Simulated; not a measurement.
## Run report: YP₂, geometry relaxation (part 1 of 2)

YP₂ (6 atoms in the cell), computed with DFT PBE, scalar-relativistic, plane waves, PAW, no spin polarisation.

The structure was made by swapping elements on the sites of another compound; it need not be a known phase. It belongs to a series of runs on one base structure; here: Cr2B type (I4/mcm, No. 140).

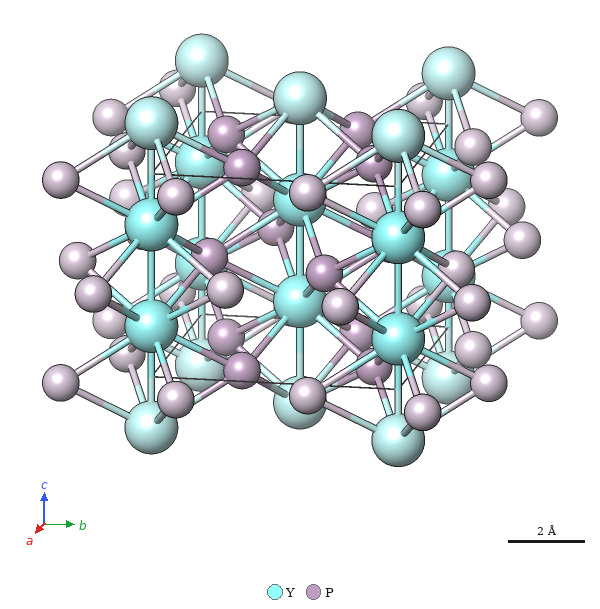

Figure 1. The starting structure (ball-and-stick view of the cell 2 times as large as that of the calculation, set on its symmetry axes, seen slightly off an axis; neighbours outside the cell are drawn fainter).

## The input
```yaml
crystal:
  lattice:
    - [-3.339826873, 3.339826873, 2.7800757539]
    - [3.339826873, -3.339826873, 2.7800757539]
    - [3.339826873, 3.339826873, -2.7800757539]
  atoms:
    - { symbol: "Y", position: [0.25, 0.25, 0.0] }
    - { symbol: "Y", position: [0.75, 0.75, 0.0] }
    - { symbol: P, position: [0.667, 0.167, 0.834] }
    - { symbol: P, position: [0.167, 0.333, 0.5] }
    - { symbol: P, position: [0.333, 0.833, 0.166] }
    - { symbol: P, position: [0.833, 0.667, 0.5] }
basis:
  ecutwfc: 420
kpoints:
  mp_grid: { grid: [4, 4, 4] }
hamiltonian:
  xc: pbe
scf:
  occupations: { method: gaussian, width: 0.1 }
  lower_state_search: "off"
output:
  forces: true
  stress: true
  eigenvalues: true
relax:
  adjacent_minimum: "off"
  f_tol: 0.04
  max_steps: 70
  cell: { stress_tol: 0.4 }
```

Launch command:
```bash
dft run input.yaml --threads 1 --pin off --max-ram 2560MiB --backend cpu --events-out ev --progress --plain --runs-dir out
```

## Output
```
Engine: dft, aarch64-unknown-linux-gnu
Pseudopotentials: kind: paw
Pseudopotential: Y, paw, valence charge 11, recommended cutoff 420 eV (normal), Y.paw
Pseudopotential: P, paw, valence charge 5, recommended cutoff 420 eV (normal), P.paw
Functional definition: PBE
  parameter kappa = 0.804
  parameter beta = 0.06672455060314922
  exchange = pbe_x(kappa = kappa, mu = beta*pi^2/3)
  correlation = pbe_c(beta = beta)
Crystal: 6 atoms, lattice volume = 124.041 Å³
Basis set: ecut = 420 eV, 2417 PW (Γ), exchange–correlation on 80×80×80 points (8 copies of the dense FFT grid, shifted against one another)
Bands: 27, of which v1, the nominal top of the filled ones, is band 21 counted from 1 (20 counted from 0)
Symmetry: 16 space group operations
Space group: I4/mcm (ITA 140), of the structure as read, at distance tolerance 5.0e-5 Å
k-points: 13 of 64
Non-local potential: Y, projectors of the file, l = 0: 3, l = 1: 2, l = 2: 2, l = 3: 1
Non-local potential: P, projectors of the file, l = 0: 2, l = 1: 2, l = 2: 2
PAW form: soft (Blöchl's): semilocal exchange-correlation on the pseudo side does not see the compensation charge
PAW one-centre angular grid: Y, 590 points (default); XC on 64 Gauss nodes
PAW one-centre angular grid: P, 110 points (default); XC on 64 Gauss nodes
Initial density: superposition of atomic densities (neutral atoms: chi_scale 0, normalization atom), corrected by the library's trained network
Initial wavefunctions: pseudopotential atomic-orbital guess
Functional: x = pbe(κ = 0.804, μ = 0.2195149727645171), c = pbe(β = 0.06672455060314922)
SCF iter   1: F=—  HF=-10720.736050 eV  |F-HF|=—  |Δ(HF+E_count)|=         —  Δρ=4.66e-3  dr2=4.71e-2  ethr=1.77e-3  ⟨swp⟩=6.8  Hψ=1779  notcnv=0
preconditioner: auto → Kerker (q_TF=auto, 2.278 Å⁻¹)  [metal: Δε(μ)=0.053 eV  Ē_g=6.209 eV  σ=0.100 eV  W_gap=0.29  n_scr=18 (ndim 8)  ℏωp=17.0 eV  f_vac=0.000  D(μ)=3.08/eV (n_scr^D=16)]
SCF iter   2: F=—  HF=-10720.730634 eV  |F-HF|=—  |Δ(HF+E_count)|=   5.42e-3  Δρ=2.38e-3  dr2=1.19e-2  ethr=1.12e-4  ⟨swp⟩=1.2  Hψ=458  notcnv=0
SCF iter   3: F=—  HF=-10720.729174 eV  |F-HF|=—  |Δ(HF+E_count)|=   1.46e-3  Δρ=4.04e-4  dr2=2.51e-4  ethr=2.83e-5  ⟨swp⟩=2.2  Hψ=455  notcnv=0
SCF iter   4: F=—  HF=-10720.729151 eV  |F-HF|=—  |Δ(HF+E_count)|=   2.29e-5  Δρ=8.50e-5  dr2=1.02e-5  ethr=5.97e-7  ⟨swp⟩=2.3  Hψ=562  notcnv=0
SCF iter   5: F=—  HF=-10720.729152 eV  |F-HF|=—  |Δ(HF+E_count)|=   7.08e-7  Δρ=2.46e-5  dr2=8.34e-7  ethr=2.43e-8  ⟨swp⟩=2.4  Hψ=543  notcnv=0
SCF iter   6: F=-10720.729152 eV  HF=-10720.729152 eV  |F-HF|=1.75e-9  |Δ(HF+E_count)|=   2.43e-7  Δρ=4.30e-6  dr2=3.05e-8  ethr=2.38e-10  ⟨swp⟩=10.2  Hψ=1649  notcnv=0
SCF 1 converged in 6 iterations: F = -10720.729152 eV  dr2 = 3.05e-8
  greatest PAW one-centre occupation: 0.993 electrons in one spin orbital (limit 2), on the Y atom at site 1 (counted from 0), in its partial waves of l = 0
relax step   1: F+E_penalty+E_count = -10720.72915228 eV  Δ(F+E_penalty+E_count) = +0.000e0 eV  max|allowed force component| = 4.262e-1 eV/Å  Δτ_max = 0.0000 Å  P = +2.057 GPa  Ω = 124.041 Å³  (6 SCF iters, dr2 threshold 1.00e-7 eV, accepted)
Crystal: 6 atoms, lattice volume = 125.630 Å³
Basis set: ecut = 420 eV, 2449 PW (Γ), exchange–correlation on 80×80×80 points (8 copies of the dense FFT grid, shifted against one another)
Initial density: handed on by an earlier stage of this run
Initial wavefunctions: those handed on with the density
iter 1 solved again at ethr=4.75e-4 eV; its pass at ethr=3.10e-3 eV (dr2=1.99e-1 eV) is discarded
SCF iter   1: F=—  HF=-10721.624603 eV  |F-HF|=—  |Δ(HF+E_count)|=         —  Δρ=8.36e-3  dr2=2.00e-1  ethr=4.75e-4  ⟨swp⟩=1.2  Hψ=2397  notcnv=0
preconditioner: auto → Kerker (q_TF=auto, 2.273 Å⁻¹)  [metal: Δε(μ)=0.042 eV  Ē_g=6.304 eV  σ=0.100 eV  W_gap=0.23  n_scr=18 (ndim 8)  ℏωp=16.9 eV  f_vac=0.000  D(μ)=3.88/eV (n_scr^D=18)]
SCF iter   2: F=—  HF=-10721.593860 eV  |F-HF|=—  |Δ(HF+E_count)|=   3.07e-2  Δρ=4.60e-3  dr2=5.91e-2  ethr=4.75e-4  ⟨swp⟩=1.1  Hψ=352  notcnv=0
SCF iter   3: F=—  HF=-10721.582674 eV  |F-HF|=—  |Δ(HF+E_count)|=   1.12e-2  Δρ=6.58e-4  dr2=4.53e-4  ethr=1.41e-4  ⟨swp⟩=2.1  Hψ=462  notcnv=0
SCF iter   4: F=—  HF=-10721.582706 eV  |F-HF|=—  |Δ(HF+E_count)|=   3.17e-5  Δρ=1.79e-4  dr2=1.32e-4  ethr=1.08e-6  ⟨swp⟩=2.0  Hψ=533  notcnv=0
SCF iter   5: F=—  HF=-10721.582684 eV  |F-HF|=—  |Δ(HF+E_count)|=   2.11e-5  Δρ=5.49e-5  dr2=5.14e-6  ethr=3.15e-7  ⟨swp⟩=2.0  Hψ=462  notcnv=0
SCF iter   6: F=-10721.582685 eV  HF=-10721.582685 eV  |F-HF|=3.59e-8  |Δ(HF+E_count)|=   3.62e-7  Δρ=1.00e-5  dr2=1.69e-7  ethr=1.43e-9  ⟨swp⟩=9.8  Hψ=1777  notcnv=0
SCF 2 converged in 6 iterations: F = -10721.582685 eV  dr2 = 1.69e-7
[... from here on the iterations of each SCF are left out, up to the last one ...]
relax step   2: F+E_penalty+E_count = -10721.58268482 eV  Δ(F+E_penalty+E_count) = -8.535e-1 eV  max|allowed force component| = 7.555e-1 eV/Å  Δτ_max = 0.0646 Å  P = +0.091 GPa  Ω = 125.630 Å³  energy of the carried Pulay correction = -1.244e-4 eV  (6 SCF iters, dr2 threshold 6.00e-7 eV, accepted)
Crystal: 6 atoms, lattice volume = 124.662 Å³
Basis set: ecut = 420 eV, 2435 PW (Γ), exchange–correlation on 80×80×80 points (8 copies of the dense FFT grid, shifted against one another)
preconditioner: auto → Kerker (q_TF=auto, 2.276 Å⁻¹)  [metal: Δε(μ)=0.044 eV  Ē_g=6.514 eV  σ=0.100 eV  W_gap=0.24  n_scr=18 (ndim 8)  ℏωp=17.0 eV  f_vac=0.000  D(μ)=3.82/eV (n_scr^D=18)]
SCF 3 converged in 6 iterations: F = -10722.881015 eV  dr2 = 8.53e-8
relax step   3: F+E_penalty+E_count = -10722.88101478 eV  Δ(F+E_penalty+E_count) = -1.298e0 eV  max|allowed force component| = 1.181e0 eV/Å  Δτ_max = 0.1177 Å  P = -1.049 GPa  Ω = 124.662 Å³  energy of the carried Pulay correction = -4.877e-5 eV  (6 SCF iters, dr2 threshold 6.00e-7 eV, accepted)
Crystal: 6 atoms, lattice volume = 123.750 Å³
Basis set: ecut = 420 eV, 2411 PW (Γ), exchange–correlation on 80×80×80 points (8 copies of the dense FFT grid, shifted against one another)
preconditioner: auto → Kerker (q_TF=auto, 2.279 Å⁻¹)  [metal: Δε(μ)=0.048 eV  Ē_g=6.844 eV  σ=0.100 eV  W_gap=0.25  n_scr=18 (ndim 8)  ℏωp=17.0 eV  f_vac=0.000  D(μ)=4.69/eV (n_scr^D=42)]
SCF 4 converged in 6 iterations: F = -10724.304487 eV  dr2 = 3.40e-8
relax step   4: F+E_penalty+E_count = -10724.30448729 eV  Δ(F+E_penalty+E_count) = -1.423e0 eV  max|allowed force component| = 9.035e-1 eV/Å  Δτ_max = 0.1322 Å  P = -1.293 GPa  Ω = 123.750 Å³  energy of the carried Pulay correction = +2.295e-5 eV  (6 SCF iters, dr2 threshold 6.00e-7 eV, accepted)
Crystal: 6 atoms, lattice volume = 117.676 Å³
Basis set: ecut = 420 eV, 2263 PW (Γ), exchange–correlation on 80×80×80 points (8 copies of the dense FFT grid, shifted against one another)
preconditioner: auto → Kerker (q_TF=auto, 2.298 Å⁻¹)  [metal: Δε(μ)=0.035 eV  Ē_g=7.516 eV  σ=0.100 eV  W_gap=0.19  n_scr=18 (ndim 8)  ℏωp=17.5 eV  f_vac=0.000  D(μ)=7.58/eV (n_scr^D=78)]
SCF 5 converged in 6 iterations: F = -10724.410685 eV  dr2 = 1.63e-7
relax step   5: F+E_penalty+E_count = -10724.41068530 eV  Δ(F+E_penalty+E_count) = -1.062e-1 eV  max|allowed force component| = 2.520e0 eV/Å  Δτ_max = 0.1647 Å  P = +9.339 GPa  Ω = 117.676 Å³  energy of the carried Pulay correction = +5.144e-4 eV  (6 SCF iters, dr2 threshold 6.00e-7 eV, accepted)
Crystal: 6 atoms, lattice volume = 121.696 Å³
Basis set: ecut = 420 eV, 2359 PW (Γ), exchange–correlation on 80×80×80 points (8 copies of the dense FFT grid, shifted against one another)
preconditioner: auto → Kerker (q_TF=auto, 2.285 Å⁻¹)  [metal: Δε(μ)=0.025 eV  Ē_g=7.020 eV  σ=0.100 eV  W_gap=0.14  n_scr=18 (ndim 8)  ℏωp=17.2 eV  f_vac=0.000  D(μ)=7.41/eV (n_scr^D=70)]
the search or the solves at the SCF's close seem to have found levels that the self-consistency loop had missed (the run counts 1). By its estimate they hold under 1e-12 electrons; where the run keeps them, the occupations were computed again with them
SCF 6 converged in 6 iterations: F = -10725.230006 eV  dr2 = 7.11e-8
relax step   6: F+E_penalty+E_count = -10725.23000644 eV  Δ(F+E_penalty+E_count) = -8.193e-1 eV  max|allowed force component| = 3.166e-1 eV/Å  Δτ_max = 0.1288 Å  P = +1.195 GPa  Ω = 121.696 Å³  energy of the carried Pulay correction = +1.865e-4 eV  (6 SCF iters, dr2 threshold 6.00e-7 eV, accepted)
Crystal: 6 atoms, lattice volume = 123.022 Å³
Basis set: ecut = 420 eV, 2405 PW (Γ), exchange–correlation on 80×80×80 points (8 copies of the dense FFT grid, shifted against one another)
preconditioner: auto → Kerker (q_TF=auto, 2.281 Å⁻¹)  [metal: Δε(μ)=0.013 eV  Ē_g=7.147 eV  σ=0.100 eV  W_gap=0.07  n_scr=18 (ndim 8)  ℏωp=17.1 eV  f_vac=0.000  D(μ)=5.82/eV (n_scr^D=58)]
SCF 7 converged in 5 iterations: F = -10725.403644 eV  dr2 = 1.90e-7
relax step   7: F+E_penalty+E_count = -10725.40364419 eV  Δ(F+E_penalty+E_count) = -1.736e-1 eV  max|allowed force component| = 9.335e-2 eV/Å  Δτ_max = 0.0040 Å  P = +0.415 GPa  Ω = 123.022 Å³  energy of the carried Pulay correction = +8.053e-5 eV  (5 SCF iters, dr2 threshold 6.00e-7 eV, accepted)
Crystal: 6 atoms, lattice volume = 121.794 Å³
Basis set: ecut = 420 eV, 2413 PW (Γ), exchange–correlation on 80×80×80 points (8 copies of the dense FFT grid, shifted against one another)
preconditioner: auto → Kerker (q_TF=auto, 2.285 Å⁻¹)  [metal: Δε(μ)=0.015 eV  Ē_g=7.155 eV  σ=0.100 eV  W_gap=0.08  n_scr=18 (ndim 8)  ℏωp=17.2 eV  f_vac=0.000  D(μ)=5.72/eV (n_scr^D=58)]
SCF 8 converged in 5 iterations: F = -10725.432511 eV  dr2 = 3.25e-7
relax step   8: F+E_penalty+E_count = -10725.43251117 eV  Δ(F+E_penalty+E_count) = -2.887e-2 eV  max|allowed force component| = 2.093e-1 eV/Å  Δτ_max = 0.0186 Å  P = +0.963 GPa  Ω = 121.794 Å³  energy of the carried Pulay correction = +1.785e-4 eV  (5 SCF iters, dr2 threshold 6.00e-7 eV, accepted)
Crystal: 6 atoms, lattice volume = 120.814 Å³
Basis set: ecut = 420 eV, 2333 PW (Γ), exchange–correlation on 80×80×80 points (8 copies of the dense FFT grid, shifted against one another)
preconditioner: auto → Kerker (q_TF=auto, 2.288 Å⁻¹)  [metal: Δε(μ)=0.110 eV  Ē_g=7.183 eV  σ=0.100 eV  W_gap=0.48  n_scr=26 (ndim 8)  ℏωp=17.2 eV  f_vac=0.000  D(μ)=3.63/eV (n_scr^D=26)]
preconditioner: auto → Resta (q_TF=auto, 2.288 Å⁻¹)  ε∞=6.7  [insulator: Δε(μ)=0.137 eV  Ē_g=7.207 eV  σ=0.100 eV  W_gap=0.53  n_scr=26 (ndim 8)  ℏωp=17.2 eV  f_vac=0.000  D(μ)=3.56/eV (n_scr^D=26)  ε∞_Penn≈6.7]
SCF 9 converged in 6 iterations: F = -10725.459649 eV  dr2 = 3.50e-8
relax step   9: F+E_penalty+E_count = -10725.45964854 eV  Δ(F+E_penalty+E_count) = -2.714e-2 eV  max|allowed force component| = 1.186e-1 eV/Å  Δτ_max = 0.0885 Å  P = -0.317 GPa  Ω = 120.814 Å³  energy of the carried Pulay correction = +2.574e-4 eV  (6 SCF iters, dr2 threshold 6.00e-7 eV, accepted)
Crystal: 6 atoms, lattice volume = 121.741 Å³
Basis set: ecut = 420 eV, 2397 PW (Γ), exchange–correlation on 80×80×80 points (8 copies of the dense FFT grid, shifted against one another)
preconditioner: auto → Kerker (q_TF=auto, 2.285 Å⁻¹)  [metal: Δε(μ)=0.095 eV  Ē_g=7.234 eV  σ=0.100 eV  W_gap=0.46  n_scr=18 (ndim 8)  ℏωp=17.2 eV  f_vac=0.000  D(μ)=4.54/eV (n_scr^D=26)]
SCF 10 converged in 5 iterations: F = -10725.463651 eV  dr2 = 5.73e-7
relax step  10: F+E_penalty+E_count = -10725.46365130 eV  Δ(F+E_penalty+E_count) = -4.003e-3 eV  max|allowed force component| = 5.453e-2 eV/Å  Δτ_max = 0.0485 Å  P = +0.031 GPa  Ω = 121.741 Å³  energy of the carried Pulay correction = +1.828e-4 eV  (5 SCF iters, dr2 threshold 6.00e-7 eV, accepted)
Crystal: 6 atoms, lattice volume = 121.414 Å³
preconditioner: auto → Kerker (q_TF=auto, 2.286 Å⁻¹)  [metal: Δε(μ)=0.067 eV  Ē_g=7.207 eV  σ=0.100 eV  W_gap=0.35  n_scr=18 (ndim 8)  ℏωp=17.2 eV  f_vac=0.000  D(μ)=4.37/eV (n_scr^D=26)]
SCF 11 converged in 5 iterations: F = -10725.467340 eV  dr2 = 6.81e-8
relax step  11: F+E_penalty+E_count = -10725.46734035 eV  Δ(F+E_penalty+E_count) = -3.689e-3 eV  max|allowed force component| = 2.406e-2 eV/Å  Δτ_max = 0.0146 Å  P = -0.055 GPa  Ω = 121.414 Å³  energy of the carried Pulay correction = +2.091e-4 eV  (5 SCF iters, dr2 threshold 1.86e-7 eV, accepted)
Crystal: 6 atoms, lattice volume = 120.253 Å³
preconditioner: auto → Resta (q_TF=auto, 2.290 Å⁻¹)  ε∞=6.7  [insulator: Δε(μ)=0.182 eV  Ē_g=7.236 eV  σ=0.100 eV  W_gap=0.55  n_scr=26 (ndim 8)  ℏωp=17.3 eV  f_vac=0.000  D(μ)=3.47/eV (n_scr^D=18)  ε∞_Penn≈6.7]
SCF 12 converged in 6 iterations: F = -10725.463568 eV  dr2 = 2.65e-9
relax step  12: F+E_penalty+E_count = -10725.46356807 eV  Δ(F+E_penalty+E_count) = +3.772e-3 eV  max|allowed force component| = 6.202e-2 eV/Å  Δτ_max = 0.0276 Å  P = +0.252 GPa  Ω = 120.253 Å³  energy of the carried Pulay correction = +3.030e-4 eV  (6 SCF iters, rejected (line search))
Crystal: 6 atoms, lattice volume = 121.168 Å³
Basis set: ecut = 420 eV, 2357 PW (Γ), exchange–correlation on 80×80×80 points (8 copies of the dense FFT grid, shifted against one another)
preconditioner: auto → Kerker (q_TF=auto, 2.287 Å⁻¹)  [metal: Δε(μ)=0.094 eV  Ē_g=7.236 eV  σ=0.100 eV  W_gap=0.44  n_scr=18 (ndim 8)  ℏωp=17.2 eV  f_vac=0.000  D(μ)=4.16/eV (n_scr^D=26)]
SCF 13 converged in 6 iterations: F = -10725.468473 eV  dr2 = 2.94e-9
relax step  13: F+E_penalty+E_count = -10725.46847316 eV  Δ(F+E_penalty+E_count) = -1.133e-3 eV  max|allowed force component| = 1.028e-2 eV/Å  Δτ_max = 0.0068 Å  P = -0.019 GPa  Ω = 121.168 Å³  energy of the carried Pulay correction = +2.289e-4 eV  (6 SCF iters, accepted)
Initial wavefunctions: pseudopotential atomic-orbital guess (no wavefunctions were taken with the density)
preconditioner: auto → Kerker (q_TF=auto, 2.287 Å⁻¹)  [metal: Δε(μ)=0.096 eV  Ē_g=7.226 eV  σ=0.100 eV  W_gap=0.45  n_scr=18 (ndim 8)  ℏωp=17.2 eV  f_vac=0.000  D(μ)=4.12/eV (n_scr^D=26)]
SCF 14 converged in 5 iterations: F = -10725.622336 eV  dr2 = 2.83e-9
relax step  14: F+E_penalty+E_count = -10725.62233623 eV  Δ(F+E_penalty+E_count) = -1.539e-1 eV  max|allowed force component| = 1.476e-2 eV/Å  Δτ_max = 0.0000 Å  P = +1.066 GPa  Ω = 121.168 Å³  stress off target by 3.12e0 GPa  SCF on the basis re-selected at this cell (its energy is not comparable with the rows above)  (5 SCF iters)
basis re-selected at this cell: Δ(F+E_penalty+E_count) = -1.539e-1 eV, ΔP = +1.085 GPa vs the last step (what re-selecting the basis moved, of the pressure what is left beyond the Pulay correction that the steps carried, after the strain that the cell walked since its last selection, with what the two solves' SCF thresholds leave and, on support functions, any second-order correction that the steps lacked; it is no measure of the basis error at this ecutwfc). This SCF's stress stands 3.12e0 GPa from its target on what of the cell is left free (relax.cell.stress_tol is 4.00e-1 GPa) and its largest allowed force component is 1.48e-2 eV/Å (relax.f_tol is 4.00e-2 eV/Å): not within both, so this SCF does not close the relaxation
Crystal: 6 atoms, lattice volume = 122.275 Å³
preconditioner: auto → Resta (q_TF=auto, 2.283 Å⁻¹)  ε∞=6.6  [insulator: Δε(μ)=0.162 eV  Ē_g=7.210 eV  σ=0.100 eV  W_gap=0.52  n_scr=26 (ndim 8)  ℏωp=17.1 eV  f_vac=0.000  D(μ)=3.37/eV (n_scr^D=18)  ε∞_Penn≈6.6]
SCF 15 converged in 5 iterations: F = -10725.650695 eV  dr2 = 1.52e-8
relax step  15: F+E_penalty+E_count = -10725.65069459 eV  Δ(F+E_penalty+E_count) = -2.836e-2 eV  max|allowed force component| = 2.475e-2 eV/Å  Δτ_max = 0.0123 Å  P = +0.045 GPa  Ω = 122.275 Å³  energy of the carried Pulay correction = -8.605e-5 eV  (5 SCF iters, dr2 threshold 6.00e-7 eV, accepted)
Crystal: 6 atoms, lattice volume = 121.975 Å³
Basis set: ecut = 420 eV, 2381 PW (Γ), exchange–correlation on 80×80×80 points (8 copies of the dense FFT grid, shifted against one another)
preconditioner: auto → Resta (q_TF=auto, 2.284 Å⁻¹)  ε∞=6.7  [insulator: Δε(μ)=0.137 eV  Ē_g=7.207 eV  σ=0.100 eV  W_gap=0.51  n_scr=26 (ndim 8)  ℏωp=17.1 eV  f_vac=0.000  D(μ)=3.47/eV (n_scr^D=18)  ε∞_Penn≈6.7]
SCF 16 converged in 4 iterations: F = -10725.652621 eV  dr2 = 3.03e-7
relax step  16: F+E_penalty+E_count = -10725.65262133 eV  Δ(F+E_penalty+E_count) = -1.927e-3 eV  max|allowed force component| = 1.543e-2 eV/Å  Δτ_max = 0.0104 Å  P = +0.108 GPa  Ω = 121.975 Å³  energy of the carried Pulay correction = -5.630e-5 eV  (4 SCF iters, dr2 threshold 6.00e-7 eV, accepted)
iter 1 solved again at ethr=9.97e-8 eV; its pass at ethr=3.10e-3 eV (dr2=4.19e-5 eV) is discarded
SCF iter   1: F=—  HF=-10725.652776 eV  |F-HF|=—  |Δ(HF+E_count)|=         —  Δρ=2.32e-5  dr2=3.43e-7  ethr=9.97e-8  ⟨swp⟩=4.0  Hψ=2886  notcnv=0
preconditioner: auto → Resta (q_TF=auto, 2.284 Å⁻¹)  ε∞=6.7  [insulator: Δε(μ)=0.137 eV  Ē_g=7.210 eV  σ=0.100 eV  W_gap=0.52  n_scr=26 (ndim 8)  ℏωp=17.1 eV  f_vac=0.000  D(μ)=3.46/eV (n_scr^D=18)  ε∞_Penn≈6.7]
SCF iter   2: F=—  HF=-10725.652784 eV  |F-HF|=—  |Δ(HF+E_count)|=   7.96e-6  Δρ=1.31e-5  dr2=1.46e-7  ethr=8.16e-10  ⟨swp⟩=2.2  Hψ=490  notcnv=0
SCF iter   3: F=—  HF=-10725.652785 eV  |F-HF|=—  |Δ(HF+E_count)|=   2.51e-7  Δρ=2.18e-6  dr2=7.02e-9  ethr=3.48e-10  ⟨swp⟩=2.0  Hψ=535  notcnv=0
SCF iter   4: F=-10725.652785 eV  HF=-10725.652785 eV  |F-HF|=1.57e-9  |Δ(HF+E_count)|=   3.45e-9  Δρ=1.03e-6  dr2=4.00e-10  ethr=9.14e-12  ⟨swp⟩=8.5  Hψ=1551  notcnv=0
SCF 17 converged in 4 iterations: F = -10725.652785 eV  dr2 = 4.00e-10
relax step  17: F+E_penalty+E_count = -10725.65278456 eV  Δ(F+E_penalty+E_count) = -1.632e-4 eV  max|allowed force component| = 1.536e-2 eV/Å  Δτ_max = 0.0000 Å  P = +0.111 GPa  Ω = 121.975 Å³  stress off target by 1.12e-1 GPa  SCF on the basis re-selected at this cell (its energy is not comparable with the rows above)  (4 SCF iters)
```

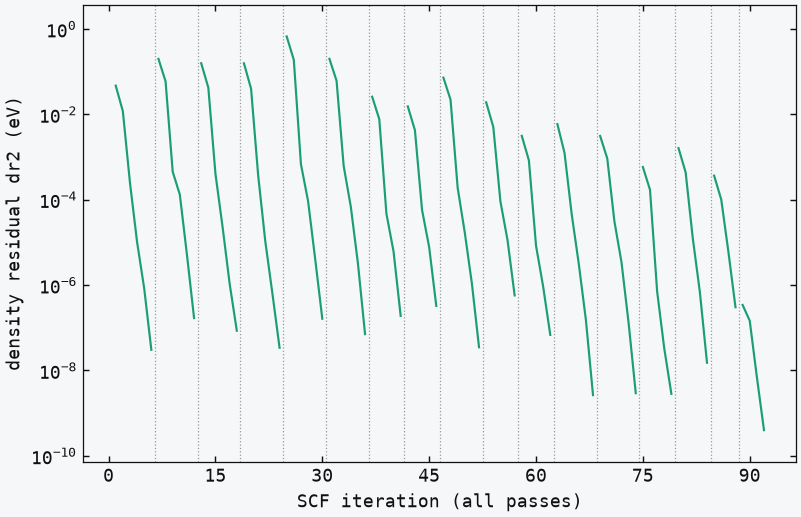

Figure 2. Convergence of the self-consistent field: density residual dr2 against the SCF iteration. The dotted lines part the SCF passes of the relaxation: geometry steps, rejected trials and re-solves on a re-selected basis. The 17 passes take 4 to 6 iterations each, 92 in all.

Run time: the PBE cell relaxation behind this (6 atoms in its input) needed 59 s of wall time on one thread of Arm Neoverse V1, with a peak memory of 0.38 GiB. The host was shared with other jobs. The program was a development build.
